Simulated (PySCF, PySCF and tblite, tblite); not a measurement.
# C₇H₉NO: telling isomers apart by computed NMR, part 4 of 4

PySCF and tblite. Atoms count from 0. The steps go on from the part before.

### Step 20. Boltzmann average, isomer A: properties at PBE/pcSseg-1 in methanol

What the job is given:

```
{"job": {"study": "conf", "smiles": "CCc1cccc[n+]1[O-]", "search": {"seed": 8485, "n_embed": 60, "ff_keep": 14, "window": 2.5, "nmax": 4, "temps": [250, 298.15, 350], "t_ref": 298.15, "order": 0.001}, "level": {"nmr": {"xc": "PBE", "basis": "pcSseg-1", "solvent": "methanol"}, "sp": {"xc": "BLYP", "basis": "def2-SVP", "solvent": "methanol"}, "change": "PBE/pcSseg-1; solvent methanol; energies BLYP/def2-SVP"}, "kind": "conf"}, "charge": 0, "multiplicity": 1}
C      2.432882     0.005654    -0.506137
C      1.545476    -0.360596     0.686428
C      0.107411    -0.090832     0.377910
C     -0.563016     1.035827     0.805732
C     -1.891179     1.250474     0.473046
C     -2.526899     0.295048    -0.303922
C     -1.832034    -0.816373    -0.715628
N     -0.534240    -1.016462    -0.392416
O      0.065890    -2.045794    -0.797306
H      3.475759    -0.184172    -0.267636
H      2.159073    -0.601034    -1.365242
H      2.316967     1.056927    -0.762222
H      1.658206    -1.428687     0.886170
H      1.845326     0.206640     1.568158
H     -0.027821     1.752719     1.409460
H     -2.410581     2.132784     0.808895
H     -3.559339     0.407566    -0.594041
H     -2.270641    -1.593372    -1.322906
```

Standard output:

```text
conformer  sym    E(xTB)   E(DFT)   G(298.15 K)  weight  dipole/D
    1     C1      0.000    0.120    0.000   0.6166    4.385
    2     Cs      0.228    0.000    0.281   0.3834    4.268

mean shielding (ppm) by class
class atoms           250 K   298.15 K      350 K
  0 C  0            170.722    170.696    170.678
  1 C  1            152.169    152.149    152.135
  2 C  2             25.403       25.4     25.397
  3 C  3             53.301     53.254     53.221
  4 C  4             57.628     57.621     57.617
  5 C  5             53.626     53.615     53.607
  6 C  6             41.539      41.53     41.524
  7 N  7            -50.581    -50.563     -50.55
  8 O  8            -83.005    -82.838     -82.72
  9 H  9,10,11       30.319     30.321     30.323
 10 H  12,13         28.649     28.646     28.645
 11 H  14            24.001     23.999     23.998
 12 H  15            24.345     24.346     24.347
 13 H  16            24.096     24.097     24.097
 14 H  17            23.312     23.313     23.313
```

Wall time 72 s (1 thread of Intel Xeon Platinum 8488C, shared host). This counts the runs that the step sums up.

Against the first level, at 298 K (shieldings, ppm; largest changes first):

```csv
atoms,WP04/pcSseg-1 in dimethylsulfoxide,PBE/pcSseg-1 in methanol,change
O8,-64.2,-82.8,-18.7
N7,-67.9,-50.6,+17.3
C2,11.7,25.4,+13.7
C4,44.4,57.6,+13.2
C6,28.7,41.5,+12.8
C3,43.7,53.3,+9.6
C0,161.2,170.7,+9.5
C5,44.3,53.6,+9.3
C1,144.1,152.1,+8.1
H14,24.50,24.00,-0.50
```

Weights: from PBE0/def2-SVP in dimethylsulfoxide energies 1: 55 %, 2: 45 %; from BLYP/def2-SVP in methanol energies 1: 62 %, 2: 38 % (with a dispersion term where the level has one and the same thermal terms, so they don't follow from the SCF energies alone). Times: 95 s and 72 s.

### Step 21. Assigning the signals

What the job is given:

```
{"job": {"study": "set", "relation": "regioisomers", "members": [{"smiles": "[CH3:1][CH2:2][c:3]1[cH:4][cH:5][cH:6][cH:7][n+:8]1[O-:9]"}, {"smiles": "[CH3:1][CH2:2][c:3]1[cH:4][cH:5][cH:6][n+:7]([O-:8])[cH:9]1"}, {"smiles": "[CH3:1][CH2:2][c:3]1[cH:4][cH:5][n+:6]([O-:7])[cH:8][cH:9]1"}], "charge": 0, "search": {"seed": 8485, "n_embed": 60, "ff_keep": 14, "window": 2.5, "nmax": 4, "temps": [250, 298.15, 350], "t_ref": 298.15, "order": 0.001}, "level": {"nmr": {"xc": "WP04", "basis": "pcSseg-1", "solvent": "dimethylsulfoxide"}, "sp": {"xc": "PBE0", "basis": "def2-SVP", "solvent": "dimethylsulfoxide"}}, "dp4": {"C": [2.5, 10], "H": [0.15, 10]}, "second_levels": [{"nmr": {"xc": "PBE", "basis": "pcSseg-1", "solvent": "methanol"}, "wide": true, "sp": {"xc": "BLYP", "basis": "def2-SVP", "solvent": "methanol"}, "change": "PBE/pcSseg-1; solvent methanol; energies BLYP/def2-SVP"}], "kind": "set"}, "charge": 0, "multiplicity": 1}
C      2.432882     0.005654    -0.506137
C      1.545476    -0.360596     0.686428
C      0.107411    -0.090832     0.377910
C     -0.563016     1.035827     0.805732
C     -1.891179     1.250474     0.473046
C     -2.526899     0.295048    -0.303922
C     -1.832034    -0.816373    -0.715628
N     -0.534240    -1.016462    -0.392416
O      0.065890    -2.045794    -0.797306
H      3.475759    -0.184172    -0.267636
H      2.159073    -0.601034    -1.365242
H      2.316967     1.056927    -0.762222
H      1.658206    -1.428687     0.886170
H      1.845326     0.206640     1.568158
H     -0.027821     1.752719     1.409460
H     -2.410581     2.132784     0.808895
H     -3.559339     0.407566    -0.594041
H     -2.270641    -1.593372    -1.322906
```

Standard output:

```text
isomer  G rel   conformers  SMILES
A     0.000      2   CCc1cccc[n+]1[O-]
B     2.903      1   CCc1ccc[n+]([O-])c1
C     3.393      1   CCc1cc[n+]([O-])cc1

signals of isomer A at the second level: probabilities [1.0, 0.0, 0.0]
```

The 3 candidates (regioisomers), with energies and dipoles from their ensembles above, at 298 K; shieldings at WP04/pcSseg-1 in dimethylsulfoxide:

```csv
isomer,SMILES,conformers,ΔE,ΔG,μ rms (D)
A,CCc1cccc[n+]1[O-],2,0.00,0.00,4.90
B,CCc1ccc[n+]([O-])c1,1,3.02,2.90,5.77
C,CCc1cc[n+]([O-])cc1,1,3.08,3.39,6.17
```

Energies in kcal/mol.

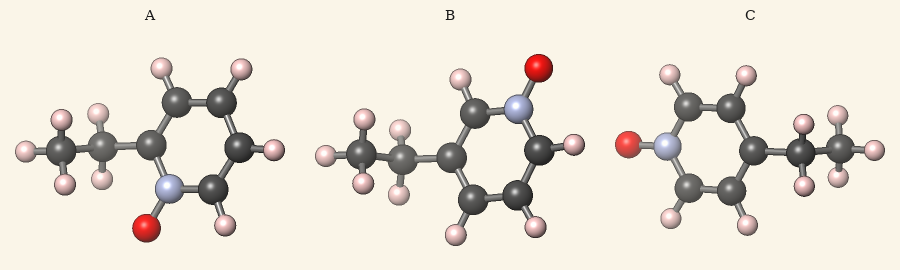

The leading conformer of each candidate.

The signals of isomer A, computed at a second level (PBE/pcSseg-1 in methanol), stand in for a spectrum. The test takes 7 C values, 9 H values (hydrogens on carbon alone). Each candidate's shieldings are matched to them as sorted lists by a straight-line fit, or by a shift alone where signals are few or close (slope 1; a small slope inflates the errors), and the errors are weighed by Student-t tails (C: width 2.5 ppm, H: width 0.15 ppm).

```csv
candidate,C slope,C mean error,C largest,H slope,H mean error,H largest,P(C),P(H),P(all)
A,1.03,1.4,2.2,0.99,0.05,0.11,100.0,100.0,100.0
B,0.97,4.1,10.0,1.02,0.15,0.44,0.0,0.0,0.0
C,0.97,4.8,12.0,1.03,0.17,0.45,0.0,0.0,0.0
```

Errors in ppm, probabilities in per cent.

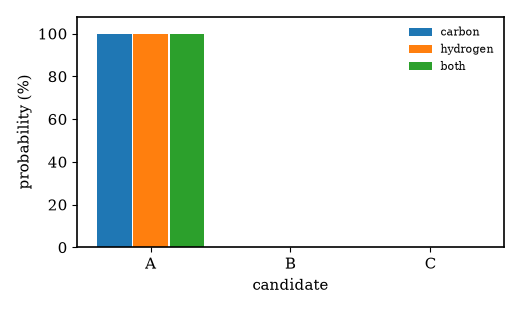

Probabilities for the signals of isomer A.

### Step 22. What came out

The summary covers parts 1 to 4.

| quantity | value |
| --- | --- |
| conformers, isomer A | 2; the first in weight is no. 1 (C1), 55 % at 298 K |
| root-mean-square dipole, isomer A | 4.90 D |
| averaged ¹³C shifts, isomer A (WP04/pcSseg-1 in dimethylsulfoxide) | 164.3, 147.2, 132.3, 131.6, 131.5, 31.9, 14.8 ppm |
| averaged ¹H shifts, isomer A (WP04/pcSseg-1 in dimethylsulfoxide) | 8.28, 7.48, 7.42, 7.32, 2.93, 1.34 ppm |
| conformers, isomer B | 1; the first in weight is no. 1 (C1), 100 % at 298 K |
| root-mean-square dipole, isomer B | 5.77 D |
| averaged ¹³C shifts, isomer B (WP04/pcSseg-1 in dimethylsulfoxide) | 154.0, 147.0, 144.7, 134.0, 132.1, 33.8, 23.1 ppm |
| averaged ¹H shifts, isomer B (WP04/pcSseg-1 in dimethylsulfoxide) | 8.04, 8.02, 7.44, 7.16, 2.64, 1.21 ppm |
| conformers, isomer C | 1; the first in weight is no. 1 (Cs), 100 % at 298 K |
| root-mean-square dipole, isomer C | 6.17 D |
| averaged ¹³C shifts, isomer C (WP04/pcSseg-1 in dimethylsulfoxide) | 151.5, 147.0, 134.3, 35.0, 23.0 ppm |
| averaged ¹H shifts, isomer C (WP04/pcSseg-1 in dimethylsulfoxide) | 8.10, 7.35, 2.66, 1.19 ppm |
| lowest in free energy | isomer A |
| signals of A (PBE/pcSseg-1 in methanol) | best fit A, 100 % |

Conformer 1 leads for isomer A with 55 % at 298 K, and its share goes from 53 % at 250 K to 57 % at 350 K. It is not the lowest in DFT energy (no. 2 is): its mirror image counts too, which doubles its weight. xTB puts no. 1 lowest, DFT no. 2. Among conformers of isomer A over 5 %, C3 differs by 3.3 ppm, while the average moves by 0.1 ppm from 250 to 350 K. The search found one conformer for isomer B in the window, so the averages are its own values. The search found one conformer for isomer C in the window, so the averages are its own values. Between WP04/pcSseg-1 in dimethylsulfoxide and PBE/pcSseg-1 in methanol, O8 of isomer A changes most, by 18.7 ppm of raw shielding; the energies behind both averages, dispersion terms included where typed, rank the same conformer first. The test names the right isomer, A, with 100 %. The stand-in spectrum is computed, so it shares geometries and errors with the candidates; a measured one would test harder.
